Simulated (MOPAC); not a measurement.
**PM3 run of C2H5AlClF (SMILES [F][AlH][CH2]CCl)**

Aim: the vertical ionisation energy of C2H5AlClF at PM3, from 2 runs. 

Program for the calculation: MOPAC 23.2.5.

11 further runs of the same task are left out: 11 set aside as unsound or not needed.

**1. The structure to begin with**

C2H5AlClF: 10 atoms, total charge 0, spin state singlet. As SMILES, `[F][AlH][CH2]CCl`. Geometry: optimised at PM3. This is one conformer, not always the lowest.

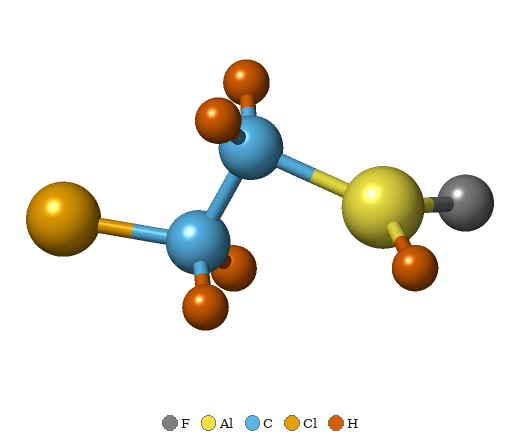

Viewed from a chosen angle; fluorine grey, aluminium yellow, carbon blue, chlorine amber, hydrogen orange.

**2. The harmonic vibrations at PM3**

run.mop reads:

```
PM3 FORCE THERMO SINGLET THREADS=1 AUX(PRECISION=6)
frequencies of C2H5AlClF
[F][AlH][CH2]CCl
F     -2.229634 +1     1.348147 +1     0.589194 +1
Al    -0.616374 +1     1.070778 +1     0.864826 +1
C      0.154678 +1    -0.585315 +1     0.422103 +1
C      0.542575 +1    -0.211244 +1    -0.971429 +1
Cl     1.362127 +1    -1.567572 +1    -1.800259 +1
H      0.240540 +1     2.234906 +1     1.394831 +1
H     -0.542011 +1    -1.433103 +1     0.449370 +1
H      1.019147 +1    -0.859889 +1     1.041270 +1
H     -0.347726 +1     0.072774 +1    -1.566481 +1
H      1.226270 +1     0.661323 +1    -0.971199 +1
```

The run is started by

```
mopac run.mop
```

run.out:

```text
MOPAC v23.2.5
PM3 CALCULATION RESULTS
[...]
           Empirical Formula: C2 H5 F Al Cl  =    10 atoms
      MOLECULAR POINT GROUP   :   C1
[...]
 DIPOLE           X         Y         Z       TOTAL
 POINT-CHG.     0.200    -1.169    -0.448     1.268
 HYBRID         0.097     0.194     0.088     0.234
 SUM            0.297    -0.975    -0.360     1.081
          GRADIENT NORM =   0.06479
[...]
          ZERO POINT ENERGY      41.374 KCAL/MOL
[...]
 FREQUENCY            28.61         C  3 -- C  4         +23.4% (999.0%)      0.0%
[...]
 FREQUENCY            96.57         C  4 -- Cl 5         +21.3% (652.1%)      0.2%
[...]
 FREQUENCY          2966.23         C  4 -- H 10         +52.6% ( 75.5%)     97.0%
[...]
 FREQUENCY          3025.97         C  4 -- H  9         +54.0% ( 72.6%)     98.0%
[...]
 FREQUENCY          3084.73         C  3 -- H  8         +51.6% ( 74.2%)     97.4%
[...]
 FREQUENCY          3154.88         C  3 -- H  7         +52.4% ( 71.3%)     97.5%
[...]
   TEMP. (K)   PARTITION FUNCTION   H.O.F.    ENTHALPY  HEAT CAPACITY ENTROPY
                                   KCAL/MOL   CAL/MOLE    CAL/K/MOL  CAL/K/MOL
 298.00  VIB.     0.8342D+02                  2510.9460    16.1156    17.2172
         ROT.     0.2453D+06                   888.2803     2.9808    27.6423
         INT.     0.2046D+08                  3399.2263    19.0964    44.8595
         TRA.     0.1123D+28                  1480.4672     4.9680    40.0132
         TOT.                      -79.661    4879.6935    24.0644    84.8727
 200.00  VIB.     0.2017D+02                  1177.9379    11.0940    11.8595
         ROT.     0.1349D+06                   596.1613     2.9808    26.4536
[...]
           FORCE CONSTANT IN CARTESIAN COORDINATES (Millidynes/A)
    ATOM   CHEMICAL       X               Y               Z
   NUMBER   SYMBOL  FORCE CONSTANT  FORCE CONSTANT  FORCE CONSTANT
      1       F        6.231289        0.229583        0.058930
      2      Al        7.610377        4.292417        1.337841
      3       C        7.111553        5.830300        7.755645
      4       C        7.093699        6.038768        8.217371
      5      Cl        0.925838        2.019613        0.552375
      6       H        0.667990        1.681549        0.076815
      7       H        1.764575        3.496699        1.475744
      8       H        4.564535        0.658790        1.494333
      9       H        4.289841        0.803883        1.483463
     10       H        1.758235        3.326846        1.481064
[...]
 * JOB ENDED NORMALLY *
[...]
```

Run time: 0.16 s. Hardware: 1 thread of Arm Neoverse N1, shared host.

**3. The doublet cation: the energy at PM3**

mol.mop reads:

```
PM3 DOUBLET 1SCF DISP CHARGE=1 AUX(PRECISION=6) THREADS=1


F     -2.229634 +1     1.348147 +1     0.589194 +1
Al    -0.616374 +1     1.070778 +1     0.864826 +1
C      0.154678 +1    -0.585315 +1     0.422103 +1
C      0.542575 +1    -0.211244 +1    -0.971429 +1
Cl     1.362127 +1    -1.567572 +1    -1.800259 +1
H      0.240540 +1     2.234906 +1     1.394831 +1
H     -0.542011 +1    -1.433103 +1     0.449370 +1
H      1.019147 +1    -0.859889 +1     1.041270 +1
H     -0.347726 +1     0.072774 +1    -1.566481 +1
H      1.226270 +1     0.661323 +1    -0.971199 +1
```

The run is started by

```
mopac mol.mop
```

mol.out:

```text
MOPAC v23.2.5
PM3 CALCULATION RESULTS
[...]
           Empirical Formula: C2 H5 F Al Cl  =    10 atoms
      MOLECULAR POINT GROUP   :   C1
[...]
     SCF FIELD WAS ACHIEVED
[...]
                              SUM =        151.73217 KCAL/MOL = FINAL HEAT OF FORMATION
          TOTAL ENERGY            =      -1112.46464 EV
          ELECTRONIC ENERGY       =      -2960.30045 EV
          CORE-CORE REPULSION     =       1847.83581 EV
          COSMO AREA              =        135.34 SQUARE ANGSTROMS
          COSMO VOLUME            =        127.19 CUBIC ANGSTROMS
          IONIZATION POTENTIAL    =         14.924066 EV
          ALPHA SOMO LUMO (EV)    =        -15.266 -6.313
          BETA  SOMO LUMO (EV)    =        -14.924 -9.663
          NO. OF ALPHA ELECTRONS  =         15
          NO. OF BETA  ELECTRONS  =         14
          MOLECULAR WEIGHT        =        110.4944         POINT GROUP:  C1
[...]
                             CARTESIAN COORDINATES
   1    F       -2.229634000     1.348147000     0.589194000
   2   Al       -0.616374000     1.070778000     0.864826000
   3    C        0.154678000    -0.585315000     0.422103000
   4    C        0.542575000    -0.211244000    -0.971429000
   5   Cl        1.362127000    -1.567572000    -1.800259000
   6    H        0.240540000     2.234906000     1.394831000
   7    H       -0.542011000    -1.433103000     0.449370000
   8    H        1.019147000    -0.859889000     1.041270000
   9    H       -0.347726000     0.072774000    -1.566481000
  10    H        1.226270000     0.661323000    -0.971199000
           Empirical Formula: C2 H5 F Al Cl  =    10 atoms
[...]
              NET ATOMIC CHARGES AND DIPOLE CONTRIBUTIONS
  ATOM NO.   TYPE          CHARGE      No. of ELECS.   s-Pop       p-Pop
    1          F          -0.240865        7.2409     1.61383     5.62703
    2         Al           0.959949        2.0401     0.72420     1.31585
    3          C          -0.170311        4.1703     1.23925     2.93106
    4          C          -0.214677        4.2147     1.20245     3.01223
    5         Cl           0.297855        6.7021     1.98530     4.71684
    6          H          -0.088464        1.0885     1.08846
    7          H           0.126736        0.8733     0.87326
    8          H           0.119268        0.8807     0.88073
    9          H           0.102829        0.8972     0.89717
   10          H           0.107680        0.8923     0.89232
 DIPOLE           X         Y         Z       TOTAL
 POINT-CHG.     1.646     0.328     1.933     2.560
 HYBRID        -0.236    -0.633    -0.127     0.687
 SUM            1.409    -0.305     1.807     2.311
[...]
                    (S**2)  =    0.995645
[...]
 * JOB ENDED NORMALLY *
[...]
```

It took 0.04 s on 1 thread of Arm Neoverse N1, shared host.

**4. Summary of results**

Level: PM3.

| quantity | value |
| --- | --- |
| run 2, PM3: heat of formation | -79.7 kcal/mol |
| run 2, PM3: lowest harmonic wavenumber | 29 cm⁻¹ |
| run 2, PM3: highest harmonic wavenumber | 3155 cm⁻¹ |
| run 2, PM3: zero-point energy | 173.1 kJ/mol |
| doublet cation: total energy | -40.88232 Eh |
| doublet cation: HOMO energy (over α and β) | -14.92 eV |
| doublet cation: LUMO energy (over α and β) | -9.66 eV |
| doublet cation: heat of formation | 151.7 kcal/mol |
| doublet cation: ⟨S²⟩ | 0.996 |
| vertical ionisation energy (to the doublet cation) | 10.034 eV |

**Reading.** The vertical ionisation energy comes to 10.03 eV (968 kJ/mol). All 24 modes (run 2, PM3) are real, though the softest (29 cm⁻¹) is within numerical noise. ⟨S²⟩ (doublet cation) is 1.00 where a pure doublet has 0.75: the reference is spin-contaminated.
